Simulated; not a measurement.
**SnSe (CsCl type): energy and pressure against volume**

The task, for SnSe (CsCl type): map energy and pressure against volume.

Program: an electronic-structure code. Level of theory: DFT r2SCAN, scalar-relativistic, plane waves, PAW. These are calculated values, not measurements.

**1. The system as given**

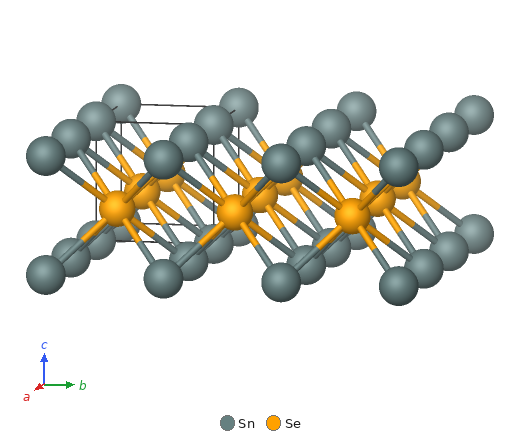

Start, viewed slightly off an axis; tin teal, selenium orange. 3×3×1 cells are drawn. Atoms on the faces are drawn again on the opposite ones.

Structure file:

```xyz
2
Lattice="3.5169 0.0000 0.0000 0.0000 3.5169 0.0000 0.0000 0.0000 3.5169" Properties=species:S:1:pos:R:3 pbc="T T T"
Sn    0.0000    0.0000    0.0000
Se    1.7584    1.7584    1.7584
```

**2. Volume × 1.35**

input.yaml reads:

```yaml
crystal:
  lattice:
    - [3.5168869895, 0.0, 0.0]
    - [0.0, 3.5168869895, 0.0]
    - [0.0, 0.0, 3.5168869895]
  atoms:
    - { symbol: Sn, position: [0.0, 0.0, 0.0] }
    - { symbol: Se, position: [0.5, 0.5, 0.5] }
scf:
  occupations: { method: gaussian, width: 0.1 }
output:
  forces: true
  stress: true
  eigenvalues: true
  write_density: true
  write_potential: true
  elf: true
  volumetric_format: npy
hamiltonian:
  xc: r2scan
basis:
  ecutwfc: 500
kpoints:
  mp_grid: { grid: [20, 20, 20] }
```

Run with:

```console
$ dft run input.yaml --threads 1 --pin off --max-ram 2867MiB --backend cpu --events-out ev --progress --plain --runs-dir out
```

Output, cut to the lines that bear on the results:

```text
[...]
Pseudopotentials: kind: paw
Pseudopotential: Sn, paw, valence charge 14, recommended cutoff 500 eV (meta_gga), Sn.paw
Pseudopotential: Se, paw, valence charge 16, recommended cutoff 500 eV (meta_gga), Se.paw
Functional definition: r2SCAN
[...]
Crystal: 2 atoms, lattice volume = 43.499 Å³
Basis set: ecut = 500 eV, 1141 PW (Γ), exchange–correlation on 108×108×108 points (64 copies of the dense FFT grid, shifted against one another)
Bands: 19, of which v1, the nominal top of the filled ones, is band 15 counted from 1 (14 counted from 0)
Symmetry: 48 space group operations
Space group: Pm-3m (ITA 221), of the structure as read, at distance tolerance 3.5e-5 Å
k-points: 286 of 8000
[...]
SCF iter   1: F=—  HF=-11516.820776 eV  |F-HF|=—  |Δ(HF+E_count)|=         —  Δρ=4.85e-3  dr2=1.07e-2  dr2_τ=2.65e-3  ethr=1.77e-3  ⟨swp⟩=5.3  Hψ=25506  notcnv=0
[...]
SCF iter   7: F=-11516.854427 eV  HF=-11516.854427 eV  |F-HF|=7.08e-10  |Δ(HF+E_count)|=   1.72e-7  Δρ=4.46e-6  dr2=9.10e-9  dr2_τ=3.59e-10  ethr=3.33e-10  ⟨swp⟩=9.1  Hψ=36596  notcnv=0
[...]
SCF converged after 7 iterations
Free energy (F): -11516.854427 eV
[...]
E sigma→0 (E₀):  -11516.851573 eV
Entropy (-TS):   -0.005709 eV (-2.855 meV/atom)
Fermi energy:    12.317803 eV
[...]
--- Forces (eV/Å), atoms counted from 1 ---
  atom   1  Sn     0.00000000     0.00000000    -0.00000000
  atom   2  Se    -0.00000000    -0.00000000     0.00000000
[...]
--- Stress (GPa, compression-positive) ---
        8.261647      -0.000000      -0.000000
        0.000000       8.261647       0.000000
       -0.000000       0.000000       8.261647
  P = ⅓ Tr σ = 8.2616 GPa (82.616 kbar)
--- Band table (eV; the first three rows and the last of 286) ---
  k-point 0: bands = ["-36.2605", "-36.2605", "-36.2605", "-36.2605", "-36.2605", "-10.2649", "-10.2649", "-10.1477", "-10.1477", "-10.1477", "-3.1909", "6.7989", "9.6728", "9.6728", "9.6728", "16.7504", "16.7504", "19.5895", "19.5895"]
[...]
```

Wall time 26 s (1 thread of Intel Xeon at 2.30GHz, shared host); peak memory 0.65 GiB.

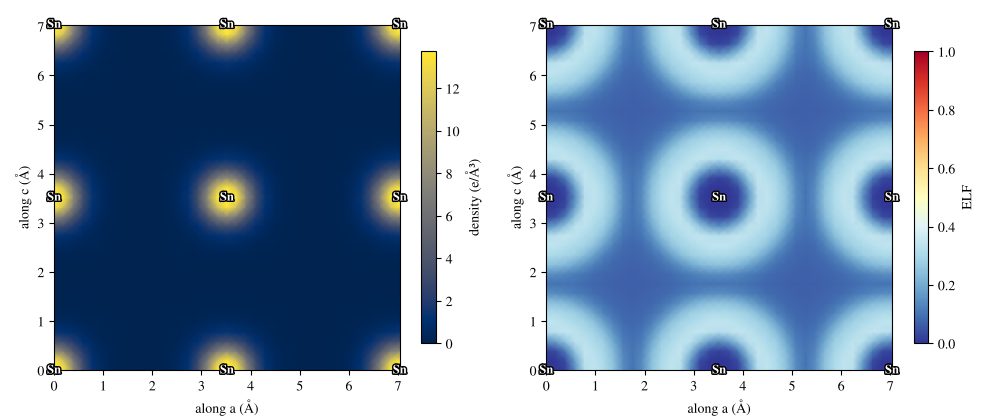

Density (left) and ELF (right) in the ac plane at y = 0.000 (fractional), which holds Sn. Only atoms in the plane are labelled; the density scale stops at 13.73 e/Å³. Both are smooth PAW fields of the valence electrons: close to the nuclei they are not physical.

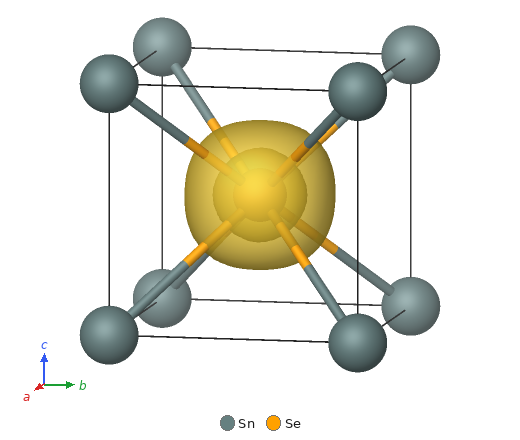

Surface of ELF = 0.73, a little under the main maxima, drawn in one cell.

The highest ELF values outside the cores: 0.79 in the shell around Se, 0.9 Å from Se.

**3. Volume × 1.25**

input.yaml reads:

```yaml
crystal:
  lattice:
    - [3.4278133136, 0.0, 0.0]
    - [0.0, 3.4278133136, 0.0]
    - [0.0, 0.0, 3.4278133136]
  atoms:
    - { symbol: Sn, position: [0.0, 0.0, 0.0] }
    - { symbol: Se, position: [0.5, 0.5, 0.5] }
scf:
  occupations: { method: gaussian, width: 0.1 }
output:
  forces: true
  stress: true
  eigenvalues: true
hamiltonian:
  xc: r2scan
basis:
  ecutwfc: 500
kpoints:
  mp_grid: { grid: [20, 20, 20] }
```

Run with:

```console
$ dft run input.yaml --threads 1 --pin off --max-ram 2867MiB --backend cpu --events-out ev --progress --plain --runs-dir out
```

Output, cut to the lines that bear on the results:

```text
[...]
SCF converged after 7 iterations
Free energy (F): -11516.618632 eV
[...]
E sigma→0 (E₀):  -11516.616590 eV
Entropy (-TS):   -0.004083 eV (-2.041 meV/atom)
Fermi energy:    13.806000 eV
[...]
--- Forces (eV/Å), atoms counted from 1 ---
  atom   1  Sn    -0.00000000     0.00000000     0.00000000
  atom   2  Se     0.00000000     0.00000000     0.00000000
[...]
--- Stress (GPa, compression-positive) ---
       15.771351       0.000000       0.000000
        0.000000      15.771351       0.000000
       -0.000000       0.000000      15.771351
  P = ⅓ Tr σ = 15.7714 GPa (157.714 kbar)
--- Band table (eV; the first three rows and the last of 286) ---
  k-point 0: bands = ["-35.0803", "-35.0803", "-35.0800", "-35.0800", "-35.0800", "-8.9120", "-8.9120", "-8.7633", "-8.7633", "-8.7633", "-2.5023", "8.4897", "10.8010", "10.8010", "10.8010", "17.9391", "17.9391", "21.6794", "21.6794"]
[...]
```

It took 22 s on 1 thread of Intel Xeon at 2.30GHz, shared host; peak memory 0.62 GiB.

**4. Volume × 1.17**

Edit input.yaml of step 3 so:

```diff
@@ -2,5 +2,5 @@
   lattice:
-    - [3.4278133136, 0.0, 0.0]
-    - [0.0, 3.4278133136, 0.0]
-    - [0.0, 0.0, 3.4278133136]
+    - [3.3530686421, 0.0, 0.0]
+    - [0.0, 3.3530686421, 0.0]
+    - [0.0, 0.0, 3.3530686421]
   atoms:
```

Run with:

```console
$ dft run input.yaml --threads 1 --pin off --max-ram 2867MiB --backend cpu --events-out ev --progress --plain --runs-dir out
```

Output, cut to the lines that bear on the results:

```text
[...]
Pseudopotentials: kind: paw
Pseudopotential: Sn, paw, valence charge 14, recommended cutoff 500 eV (meta_gga), Sn.paw
Pseudopotential: Se, paw, valence charge 16, recommended cutoff 500 eV (meta_gga), Se.paw
Functional definition: r2SCAN
[...]
Crystal: 2 atoms, lattice volume = 37.699 Å³
Basis set: ecut = 500 eV, 949 PW (Γ), exchange–correlation on 100×100×100 points (64 copies of the dense FFT grid, shifted against one another)
Bands: 19, of which v1, the nominal top of the filled ones, is band 15 counted from 1 (14 counted from 0)
Symmetry: 48 space group operations
Space group: Pm-3m (ITA 221), of the structure as read, at distance tolerance 3.4e-5 Å
k-points: 286 of 8000
[...]
SCF iter   1: F=—  HF=-11516.233319 eV  |F-HF|=—  |Δ(HF+E_count)|=         —  Δρ=5.75e-3  dr2=1.06e-2  dr2_τ=5.16e-3  ethr=1.77e-3  ⟨swp⟩=5.2  Hψ=25300  notcnv=0
[...]
SCF iter   7: F=-11516.296417 eV  HF=-11516.296417 eV  |F-HF|=4.52e-9  |Δ(HF+E_count)|=   3.28e-7  Δρ=6.68e-6  dr2=1.24e-8  dr2_τ=1.15e-10  ethr=3.33e-10  ⟨swp⟩=5.7  Hψ=23291  notcnv=0
[...]
SCF converged after 7 iterations
Free energy (F): -11516.296417 eV
[...]
E sigma→0 (E₀):  -11516.294332 eV
Entropy (-TS):   -0.004169 eV (-2.084 meV/atom)
Fermi energy:    15.193567 eV
[...]
--- Forces (eV/Å), atoms counted from 1 ---
  atom   1  Sn     0.00000000     0.00000000    -0.00000000
  atom   2  Se     0.00000000    -0.00000000     0.00000000
[...]
--- Stress (GPa, compression-positive) ---
       24.726278       0.000000       0.000000
        0.000000      24.726278       0.000000
        0.000000       0.000000      24.726278
  P = ⅓ Tr σ = 24.7263 GPa (247.263 kbar)
--- Band table (eV; the first three rows and the last of 286) ---
  k-point 0: bands = ["-33.9611", "-33.9611", "-33.9604", "-33.9604", "-33.9604", "-7.7009", "-7.7009", "-7.5180", "-7.5180", "-7.5180", "-1.8694", "10.0662", "11.8523", "11.8523", "11.8523", "19.0320", "19.0320", "23.6067", "23.6067"]
[...]
```

It took 19 s on 1 thread of Intel Xeon at 2.30GHz, shared host; peak memory 0.61 GiB.

**5. Volume × 1.1**

Edit input.yaml of step 4 so:

```diff
@@ -2,5 +2,5 @@
   lattice:
-    - [3.3530686421, 0.0, 0.0]
-    - [0.0, 3.3530686421, 0.0]
-    - [0.0, 0.0, 3.3530686421]
+    - [3.2848185554, 0.0, 0.0]
+    - [0.0, 3.2848185554, 0.0]
+    - [0.0, 0.0, 3.2848185554]
   atoms:
@@ -14,2 +14,6 @@
   eigenvalues: true
+  write_density: true
+  write_potential: true
+  elf: true
+  volumetric_format: npy
 hamiltonian:
```

Run with:

```console
$ dft run input.yaml --threads 1 --pin off --max-ram 2867MiB --backend cpu --events-out ev --progress --plain --runs-dir out
```

Output, cut to the lines that bear on the results:

```text
[...]
SCF converged after 7 iterations
Free energy (F): -11515.879846 eV
[...]
E sigma→0 (E₀):  -11515.877659 eV
Entropy (-TS):   -0.004374 eV (-2.187 meV/atom)
Fermi energy:    16.519878 eV
[...]
--- Forces (eV/Å), atoms counted from 1 ---
  atom   1  Sn    -0.00000000     0.00000000     0.00000000
  atom   2  Se     0.00000000    -0.00000000     0.00000000
[...]
--- Stress (GPa, compression-positive) ---
       34.916147      -0.000000       0.000000
       -0.000000      34.916147       0.000000
        0.000000       0.000000      34.916147
  P = ⅓ Tr σ = 34.9161 GPa (349.161 kbar)
--- Band table (eV; the first three rows and the last of 286) ---
  k-point 0: bands = ["-32.8732", "-32.8732", "-32.8719", "-32.8719", "-32.8719", "-6.5212", "-6.5212", "-6.2994", "-6.2994", "-6.2994", "-1.2591", "11.6412", "12.8912", "12.8912", "12.8912", "20.1101", "20.1101", "25.5192", "25.5192"]
[...]
```

Wall time 16 s (1 thread of Intel Xeon at 2.30GHz, shared host); peak memory 0.59 GiB.

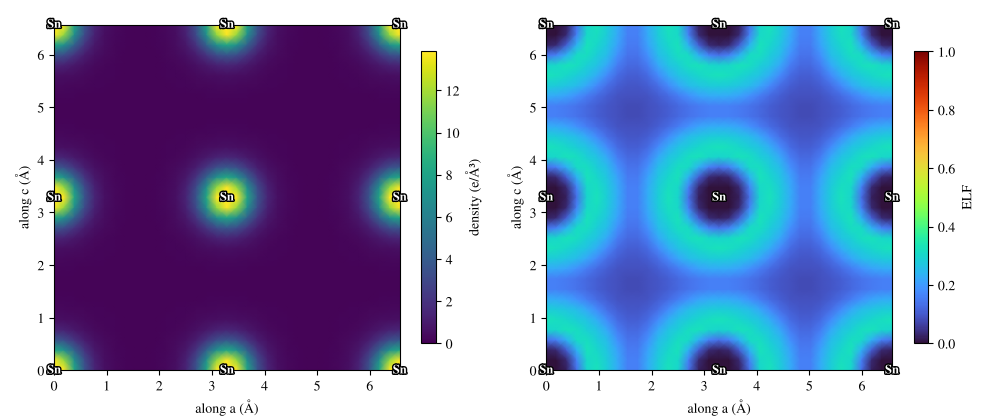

Density (left) and ELF (right) in the ac plane at y = 0.000 (fractional), which holds Sn. Only atoms in the plane are labelled; the density scale stops at 13.84 e/Å³. Both are smooth PAW fields of the valence electrons: close to the nuclei they are not physical.

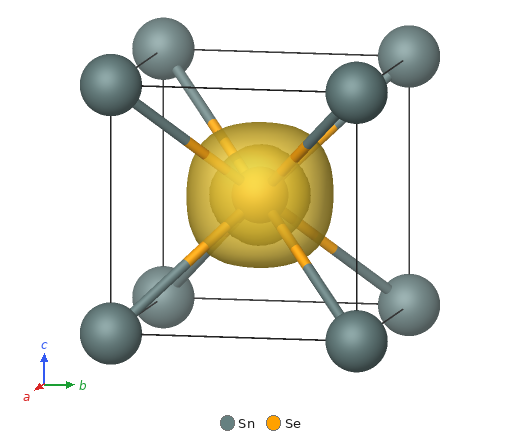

Surface of ELF = 0.73, a little under the main maxima, drawn in one cell.

Outside the cores ELF peaks at 0.79 in the shell around Se, 0.8 Å from Se.

**6. Volume × 1.05**

input.yaml reads:

```yaml
crystal:
  lattice:
    - [3.234274847, 0.0, 0.0]
    - [0.0, 3.234274847, 0.0]
    - [0.0, 0.0, 3.234274847]
  atoms:
    - { symbol: Sn, position: [0.0, 0.0, 0.0] }
    - { symbol: Se, position: [0.5, 0.5, 0.5] }
scf:
  occupations: { method: gaussian, width: 0.1 }
output:
  forces: true
  stress: true
  eigenvalues: true
hamiltonian:
  xc: r2scan
basis:
  ecutwfc: 500
kpoints:
  mp_grid: { grid: [20, 20, 20] }
```

Run with:

```console
$ dft run input.yaml --threads 1 --pin off --max-ram 2867MiB --backend cpu --events-out ev --progress --plain --runs-dir out
```

Output, cut to the lines that bear on the results:

```text
[...]
SCF converged after 7 iterations
Free energy (F): -11515.483317 eV
[...]
E sigma→0 (E₀):  -11515.481755 eV
Entropy (-TS):   -0.003125 eV (-1.562 meV/atom)
Fermi energy:    17.561992 eV
[...]
--- Forces (eV/Å), atoms counted from 1 ---
  atom   1  Sn    -0.00000000     0.00000000    -0.00000000
  atom   2  Se     0.00000000    -0.00000000     0.00000000
[...]
--- Stress (GPa, compression-positive) ---
       44.321490       0.000000       0.000000
        0.000000      44.321490       0.000000
        0.000000       0.000000      44.321490
  P = ⅓ Tr σ = 44.3215 GPa (443.215 kbar)
--- Band table (eV; the first three rows and the last of 286) ---
  k-point 0: bands = ["-32.0030", "-32.0030", "-32.0011", "-32.0011", "-32.0011", "-5.6027", "-5.6027", "-5.3462", "-5.3462", "-5.3462", "-0.7781", "12.9017", "13.7192", "13.7192", "13.7192", "20.9662", "20.9662", "27.0393", "27.0393"]
[...]
```

Wall time 12 s (1 thread of Intel Xeon at 2.30GHz, shared host); peak memory 0.58 GiB.

**7. Volume × 1.0**

Edit input.yaml of step 6 so:

```diff
@@ -2,5 +2,5 @@
   lattice:
-    - [3.234274847, 0.0, 0.0]
-    - [0.0, 3.234274847, 0.0]
-    - [0.0, 0.0, 3.234274847]
+    - [3.1821, 0.0, 0.0]
+    - [0.0, 3.1821, 0.0]
+    - [0.0, 0.0, 3.1821]
   atoms:
```

Run with:

```console
$ dft run input.yaml --threads 1 --pin off --max-ram 2867MiB --backend cpu --events-out ev --progress --plain --runs-dir out
```

Output, cut to the lines that bear on the results:

```text
[...]
Pseudopotentials: kind: paw
Pseudopotential: Sn, paw, valence charge 14, recommended cutoff 500 eV (meta_gga), Sn.paw
Pseudopotential: Se, paw, valence charge 16, recommended cutoff 500 eV (meta_gga), Se.paw
Functional definition: r2SCAN
[...]
Crystal: 2 atoms, lattice volume = 32.221 Å³
Basis set: ecut = 500 eV, 799 PW (Γ), exchange–correlation on 96×96×96 points (64 copies of the dense FFT grid, shifted against one another)
Bands: 19, of which v1, the nominal top of the filled ones, is band 15 counted from 1 (14 counted from 0)
Symmetry: 48 space group operations
Space group: Pm-3m (ITA 221), of the structure as read, at distance tolerance 3.2e-5 Å
k-points: 286 of 8000
[...]
SCF iter   1: F=—  HF=-11514.884464 eV  |F-HF|=—  |Δ(HF+E_count)|=         —  Δρ=7.89e-3  dr2=1.28e-2  dr2_τ=1.25e-2  ethr=1.77e-3  ⟨swp⟩=5.2  Hψ=25472  notcnv=0
[...]
SCF iter   7: F=-11514.979606 eV  HF=-11514.979606 eV  |F-HF|=1.32e-8  |Δ(HF+E_count)|=   2.93e-7  Δρ=9.29e-6  dr2=2.20e-8  dr2_τ=2.84e-10  ethr=3.33e-10  ⟨swp⟩=5.7  Hψ=23348  notcnv=0
[...]
SCF converged after 7 iterations
Free energy (F): -11514.979606 eV
[...]
E sigma→0 (E₀):  -11514.978672 eV
Entropy (-TS):   -0.001869 eV (-0.934 meV/atom)
Fermi energy:    18.691972 eV
[...]
--- Forces (eV/Å), atoms counted from 1 ---
  atom   1  Sn    -0.00000000     0.00000000     0.00000000
  atom   2  Se     0.00000000     0.00000000     0.00000000
[...]
--- Stress (GPa, compression-positive) ---
       56.377088       0.000000       0.000000
        0.000000      56.377088       0.000000
        0.000000       0.000000      56.377088
  P = ⅓ Tr σ = 56.3771 GPa (563.771 kbar)
--- Band table (eV; the first three rows and the last of 286) ---
  k-point 0: bands = ["-31.0293", "-31.0293", "-31.0267", "-31.0267", "-31.0267", "-4.6142", "-4.6142", "-4.3155", "-4.3155", "-4.3155", "-0.2493", "14.2964", "14.6339", "14.6339", "14.6339", "21.9088", "21.9088", "28.7092", "28.7092"]
[...]
```

Run time: 12 s. Hardware: 1 thread of Intel Xeon at 2.30GHz, shared host; peak memory 0.58 GiB.

**8. Volume × 0.96**

Edit input.yaml of step 7 so:

```diff
@@ -2,5 +2,5 @@
   lattice:
-    - [3.1821, 0.0, 0.0]
-    - [0.0, 3.1821, 0.0]
-    - [0.0, 0.0, 3.1821]
+    - [3.1390933767, 0.0, 0.0]
+    - [0.0, 3.1390933767, 0.0]
+    - [0.0, 0.0, 3.1390933767]
   atoms:
@@ -14,2 +14,6 @@
   eigenvalues: true
+  write_density: true
+  write_potential: true
+  elf: true
+  volumetric_format: npy
 hamiltonian:
```

Run with:

```console
$ dft run input.yaml --threads 1 --pin off --max-ram 2867MiB --backend cpu --events-out ev --progress --plain --runs-dir out
```

Output, cut to the lines that bear on the results:

```text
[...]
Pseudopotentials: kind: paw
Pseudopotential: Sn, paw, valence charge 14, recommended cutoff 500 eV (meta_gga), Sn.paw
Pseudopotential: Se, paw, valence charge 16, recommended cutoff 500 eV (meta_gga), Se.paw
Functional definition: r2SCAN
[...]
Crystal: 2 atoms, lattice volume = 30.932 Å³
Basis set: ecut = 500 eV, 751 PW (Γ), exchange–correlation on 96×96×96 points (64 copies of the dense FFT grid, shifted against one another)
Bands: 19, of which v1, the nominal top of the filled ones, is band 15 counted from 1 (14 counted from 0)
Symmetry: 48 space group operations
Space group: Pm-3m (ITA 221), of the structure as read, at distance tolerance 3.1e-5 Å
k-points: 286 of 8000
[...]
SCF iter   1: F=—  HF=-11514.377360 eV  |F-HF|=—  |Δ(HF+E_count)|=         —  Δρ=8.44e-3  dr2=1.38e-2  dr2_τ=1.59e-2  ethr=1.77e-3  ⟨swp⟩=5.2  Hψ=25476  notcnv=0
[...]
SCF iter   7: F=-11514.479380 eV  HF=-11514.479380 eV  |F-HF|=2.27e-8  |Δ(HF+E_count)|=   3.40e-7  Δρ=1.15e-5  dr2=3.00e-8  dr2_τ=4.50e-10  ethr=3.33e-10  ⟨swp⟩=8.8  Hψ=35419  notcnv=0
[...]
SCF converged after 7 iterations
Free energy (F): -11514.479380 eV
[...]
E sigma→0 (E₀):  -11514.478288 eV
Entropy (-TS):   -0.002183 eV (-1.091 meV/atom)
Fermi energy:    19.692679 eV
[...]
--- Forces (eV/Å), atoms counted from 1 ---
  atom   1  Sn    -0.00000000    -0.00000000     0.00000000
  atom   2  Se     0.00000000     0.00000000     0.00000000
[...]
--- Stress (GPa, compression-positive) ---
       68.337985       0.000000       0.000000
        0.000000      68.337985       0.000000
        0.000000      -0.000000      68.337985
  P = ⅓ Tr σ = 68.3380 GPa (683.380 kbar)
--- Band table (eV; the first three rows and the last of 286) ---
  k-point 0: bands = ["-30.1738", "-30.1738", "-30.1706", "-30.1706", "-30.1706", "-3.7645", "-3.7645", "-3.4254", "-3.4254", "-3.4254", "0.2107", "15.4344", "15.4344", "15.4344", "15.5225", "22.7345", "22.7345", "30.1676", "30.1676"]
[...]
```

It took 15 s on 1 thread of Intel Xeon at 2.30GHz, shared host; peak memory 0.56 GiB.

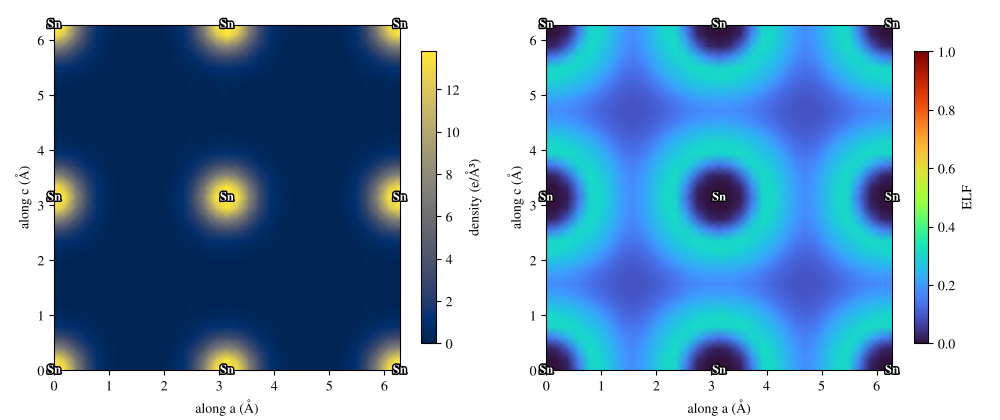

Density (left) and ELF (right) in the ac plane at y = 0.000 (fractional), which holds Sn. Only atoms in the plane are labelled; the density scale stops at 13.80 e/Å³. Both are smooth PAW fields of the valence electrons: close to the nuclei they are not physical.

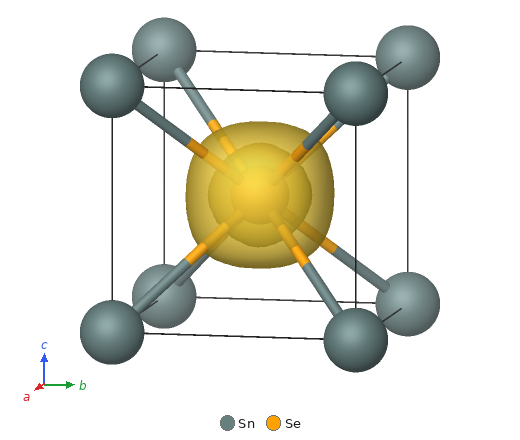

Surface of ELF = 0.72, a little under the main maxima, drawn in one cell.

Outside the cores ELF peaks at 0.78 in the shell around Se, 0.8 Å from Se.

**9. Equation of state**

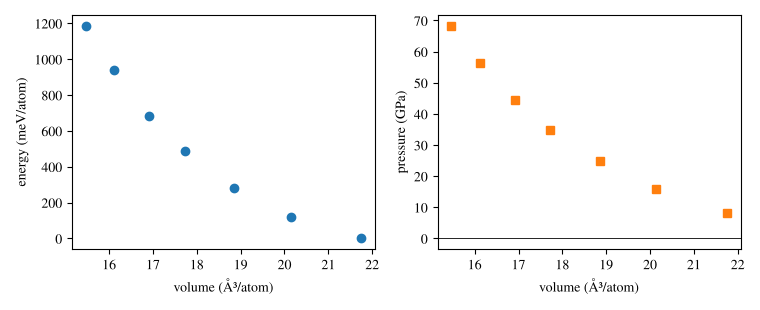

Energy and pressure against volume.

**10. The runs side by side**

| step | volume (Å³/atom) | pressure (GPa) | energy above the lowest (meV/atom) | gap on the mesh (eV) | time |
| --- | --- | --- | --- | --- | --- |
| 2 | 21.75 | 8.3 | 0.0 | 0.00 | 26 s |
| 3 | 20.14 | 15.8 | 117.5 | 0.00 | 22 s |
| 4 | 18.85 | 24.7 | 278.6 | 0.00 | 19 s |
| 5 | 17.72 | 34.9 | 487.0 | 0.00 | 16 s |
| 6 | 16.92 | 44.3 | 684.9 | 0.00 | 12 s |
| 7 | 16.11 | 56.4 | 936.5 | 0.00 | 12 s |
| 8 | 15.47 | 68.3 | 1186.6 | 0.00 | 15 s |

What this shows: The minimum isn't bracketed, so no modulus is quoted.
